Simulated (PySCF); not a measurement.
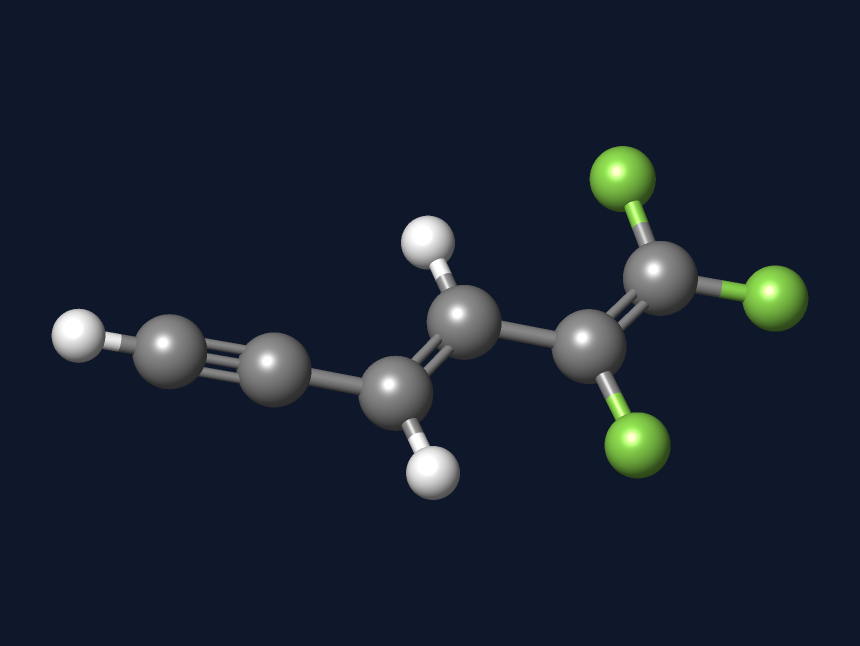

The picture shows a molecular structure as a ball-and-stick model. Colours: carbon grey, fluorine green, hydrogen white.

Computed geometry: GFN2-xTB optimisation. No frequency run is at hand to confirm it as a minimum.

Count the atoms of each element.

Answer. C₆H₃F₃, 12 atoms: 6 carbon, 3 hydrogen and 3 fluorine.

Name functional groups in it.

Answer. Among them: alkene, alkyne, C–F bond.

More results for the same structure follow; atom numbers are the same in all pictures, views and colours differ.

## Geometry

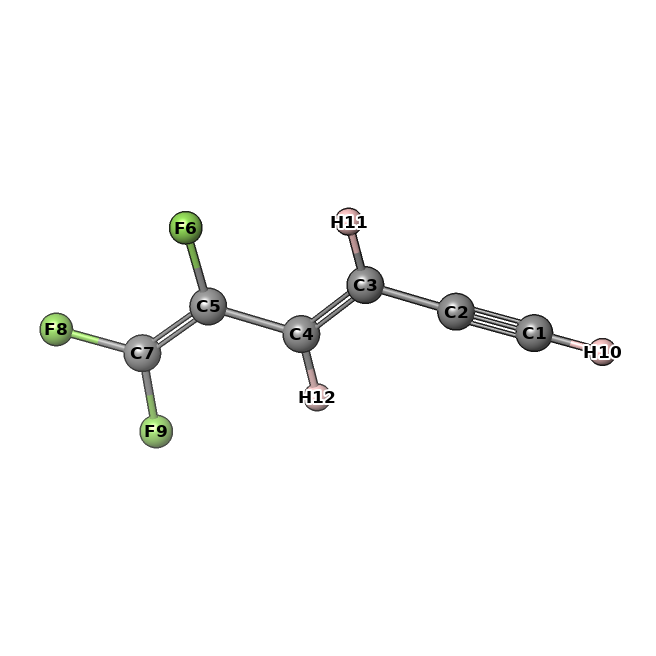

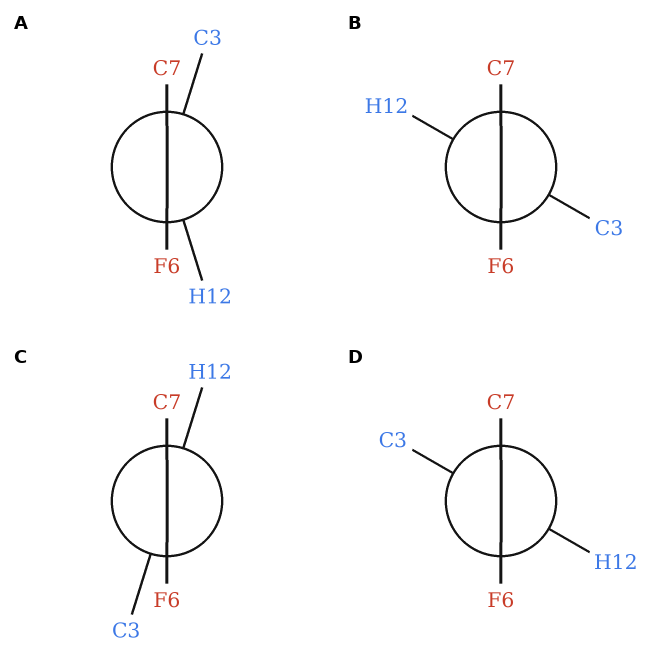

Atoms fade into the background with distance from the viewer. Bonds that would overlap in a projection are set slightly apart. No frequency run is at hand to confirm it as a minimum.

Which Newman projection shows the view along C5–C4, with C5 in front?

Answer. C. The torsion angle F6–C5–C4–C3 is 0°, synperiplanar (eclipsed).

## Dipole moment

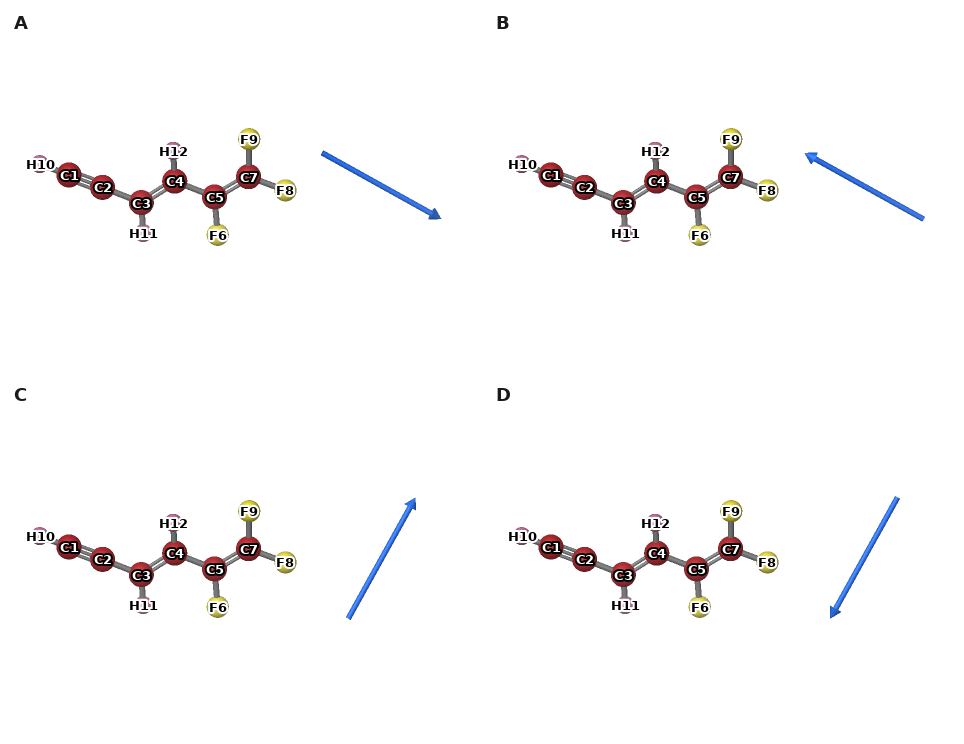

The same molecule four times, each with an arrow. No frequency run is at hand to confirm it as a minimum. Level of theory: CAM-B3LYP/def2-SVPD, gas phase (PySCF 2.14.0).

Which arrow points along the dipole moment, from the negative to the positive end?

Answer. B. The dipole moment is 1.33 D; it points from the side of F8 to the side of H10 (the outermost atoms at the two ends).

## Polarisability

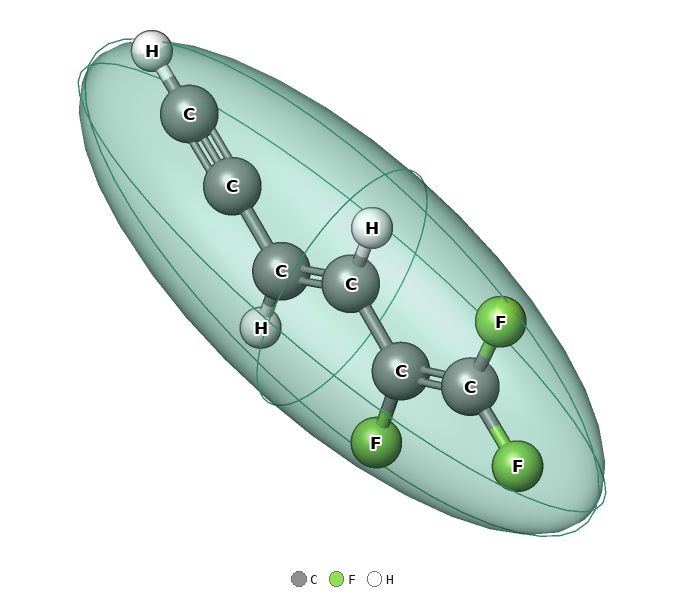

The ellipsoid shows the static dipole polarisability: its half-axes are proportional to the principal values. No frequency run is at hand to confirm it as a minimum. Level of theory: CAM-B3LYP/def2-SVPD (PySCF 2.14.0).

How large and how anisotropic is the polarisability?

Answer. Principal values 44.6, 62.6, 150.2 bohr³; mean 85.8 bohr³ (12.71 Å³); anisotropy 97.8 bohr³, so the longest axis is 3.37 times the shortest.

## Excitation

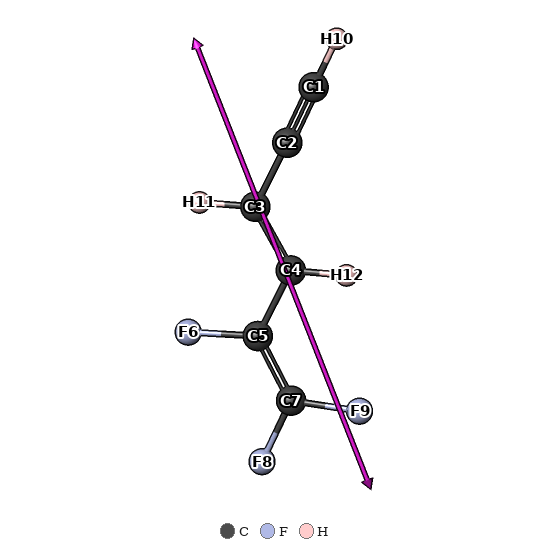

The double arrow shows the direction of the transition dipole to excited singlet state 5 (its length means nothing). No frequency run is at hand to confirm it as a minimum. Properties computed with TDDFT CAM-B3LYP/def2-SVPD, vertical, gas phase, core orbitals frozen in the response (PySCF 2.14.0).

How is the transition polarised?

Answer. In the molecular plane, nearly parallel to the C5–C7 bond.

Where does the transition lie, and how strong is it?

Answer. 6.32 eV (196 nm), oscillator strength 0.067, mainly HOMO−2 → LUMO (weight 0.85); transition dipole 1.68 D.

Timing: the TDDFT CAM-B3LYP/def2-SVPD run behind this (12 atoms in its input) took 45 s of wall time on one thread (processor not recorded).
